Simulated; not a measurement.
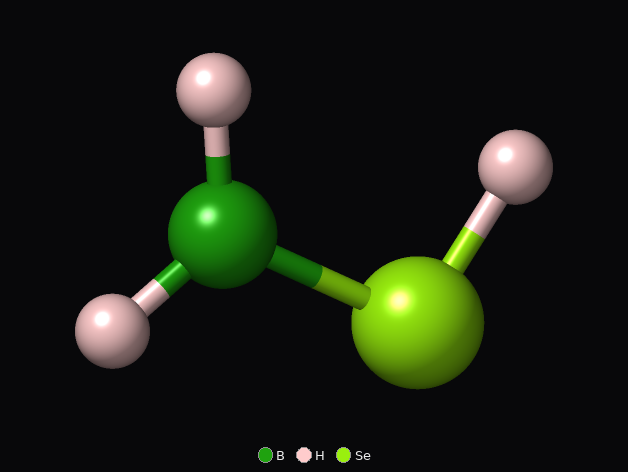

The picture shows a molecular structure as a ball-and-stick model.

Computed geometry: PBE0-D4/def2-TZVP optimisation.

Question: What is the molecular formula?

Answer: BH3Se, 5 atoms: 1 boron, 3 hydrogen and 1 selenium.

Question: How many atoms are distinct by symmetry?

Answer: 5: 1 B, 1 H, 1 H, 1 Se, 1 H.

The parts below concern this one geometry. Atoms keep their numbers from picture to picture.

**Geometry**

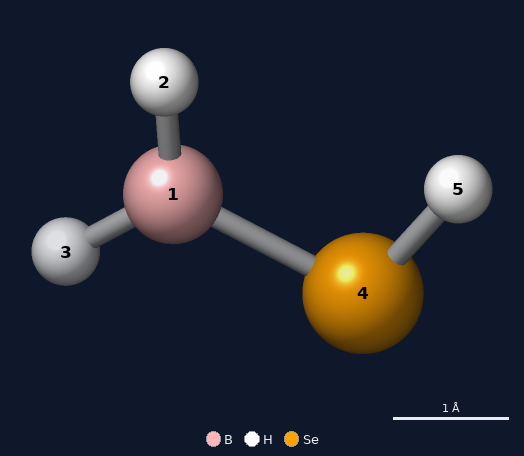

Atoms carry their numbers in the input.

Which atoms are bonded, and how long are the bonds?

```
  bond  length (Å)
 B1–H2       1.189
 B1–H3       1.191
B1–Se4       1.899
Se4–H5       1.470
```

**Dipole moment**

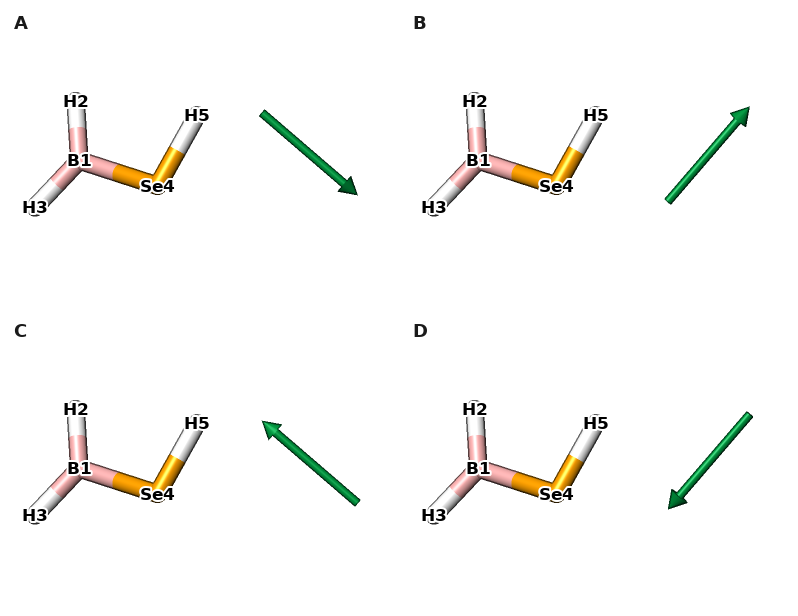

The same molecule four times, each with an arrow. Properties computed with RKS PBE0-D4/def2-TZVP.

Question: Which arrow points along the dipole moment, from the negative to the positive end?

Answer: B. The dipole moment is 0.70 D; it points from the side of H3 to the side of H5 (the outermost atoms at the two ends).

**Thermal motion**

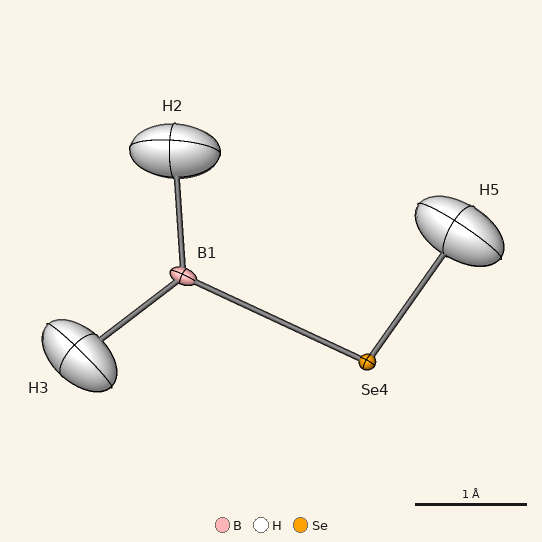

Displacement ellipsoids at the 50 % level, enlarged 2 times, from the internal vibrations of the free molecule (harmonic, no overall translation or rotation; no half-axis is drawn under 0.075 Å). Vibrations computed with RKS PBE0-D4/def2-TZVP. Temperature: 0 K (zero-point motion alone).

Give the displacement parameters, one line for each set of equivalent atoms.

```
atom  U_eq (Å²)   rms amplitudes (Å)
  B1    0.00086  0.020, 0.020, 0.042
  H2     0.0126  0.079, 0.118, 0.133
  H3     0.0126  0.078, 0.116, 0.135
 Se4    0.00002  0.002, 0.002, 0.007
  H5     0.0142  0.082, 0.118, 0.148
```

**Electronic properties**

Properties computed with RKS PBE0-D4/def2-TZVPP.

Question: What is the HOMO energy (Kohn–Sham orbital)?

Answer: −7.93 eV.

Question: Give the HOMO–LUMO gap at this level.

Answer: 6.46 eV.

Wall-clock times with 5 atoms in the input: PBE0-D4/def2-TZVPP, 0.6 s; PBE0-D4/def2-TZVP relaxation, 4.6 s; PBE0-D4/def2-TZVP vibrational analysis, 15 s. They ran on 4 threads (processor not recorded). The times give a sense of scale, and aren't a controlled comparison. The program was a development build.
